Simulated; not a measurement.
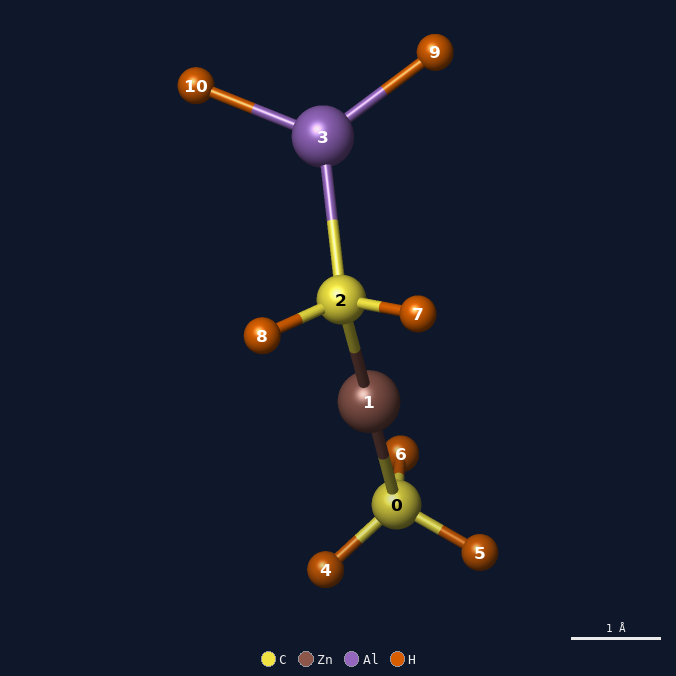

The picture shows the input geometry. Atoms are numbered from 0, in the order of the input.

Input:

```yaml
crystal:
  periodic: [false, false, false]
  atoms:
    - {symbol: C, position_ang: [-0.080162, 2.545413, 0.053898]}
    - {symbol: Zn, position_ang: [-0.386864, 0.630268, 0.131263]}
    - {symbol: C, position_ang: [-0.712764, -1.288386, 0.214922]}
    - {symbol: Al, position_ang: [0.825432, -2.320869, -0.290814]}
    - {symbol: H, position_ang: [-0.192066, 2.999620, 1.041687]}
    - {symbol: H, position_ang: [-0.791392, 3.028620, -0.620776]}
    - {symbol: H, position_ang: [0.928051, 2.766816, -0.305672]}
    - {symbol: H, position_ang: [-1.566647, -1.458734, -0.451601]}
    - {symbol: H, position_ang: [-1.020458, -1.477551, 1.250228]}
    - {symbol: H, position_ang: [1.079325, -2.696854, -1.817349]}
    - {symbol: H, position_ang: [1.917535, -2.728342, 0.794204]}
basis:
  gaussian: {orbitals: def2-SVP}
hamiltonian: {xc: {name: r2SCAN}, dispersion: d3bjatm}
md: {timestep: 0.5 fs, n_steps: 50, ensemble: nve, temperature: 500, initial_velocities: maxwell_boltzmann, seed: 265}
```

It was started with:

```sh
dft run in.yaml --threads 2 --pin off --events-out ev --progress --plain --max-ram 31744MiB --backend cpu
```

What the program printed (its end):

```
mean field -57191.21082940 eV, -2101.7382323855 hartree, gradient 1.7e-5 eV, S^2 0.000000; 1 other end points of the search recorded, 0 dependent functions left out
the calculation of the forces begins
reference -57191.21084530 eV, -2101.7382329699 hartree; 31, 31 occupied and 81, 81 virtual orbitals, 1273 factors
md step    50: t =    25.00 fs  T =   387.4 K  F+E_penalty+E_count = -57191.26550766 eV  E_kin = 0.450659 eV  conserved = -57190.81484817 eV  (29 SCF iters)
Total energy: -57191.26552356 eV, -2101.7402423587 hartree
Atom 0 at    -0.098747     2.553243     0.063461 Å, force     0.453086     0.016079     0.725474 eV/Å
Atom 1 at    -0.395965     0.656814     0.126919 Å, force     0.057547    -0.615452    -0.250638 eV/Å
Atom 2 at    -0.685062    -1.293986     0.236656 Å, force     1.796140     0.716552     0.674528 eV/Å
Atom 3 at     0.833155    -2.387611    -0.305576 Å, force     0.182374     0.338204     0.514149 eV/Å
Atom 4 at    -0.220932     2.973250     1.083676 Å, force    -0.111868     0.002519    -0.199669 eV/Å
Atom 5 at    -0.765398     3.085161    -0.607731 Å, force    -0.413503     0.257404    -0.315841 eV/Å
Atom 6 at     0.932863     2.810388    -0.227840 Å, force     0.051744    -0.103986    -0.105683 eV/Å
Atom 7 at    -1.521591    -1.504587    -0.368538 Å, force    -1.699096    -0.246532    -1.115396 eV/Å
Atom 8 at    -0.975225    -1.348758     1.298928 Å, force     0.034204    -0.362565     0.134231 eV/Å
Atom 9 at     1.289318    -2.718013    -1.800216 Å, force    -0.288409     0.034628    -0.051359 eV/Å
Atom 10 at     1.890243    -2.825738     0.816440 Å, force    -0.062218    -0.036850    -0.009795 eV/Å
Dipole moment:    -0.315978     0.205061     0.047411 e Å
```

The run converged.

Time and hardware: the run behind this (11 atoms in its input) took 2.6 min of wall time on 2 threads of AMD EPYC 7R13. The host was shared, and the program was a development build.
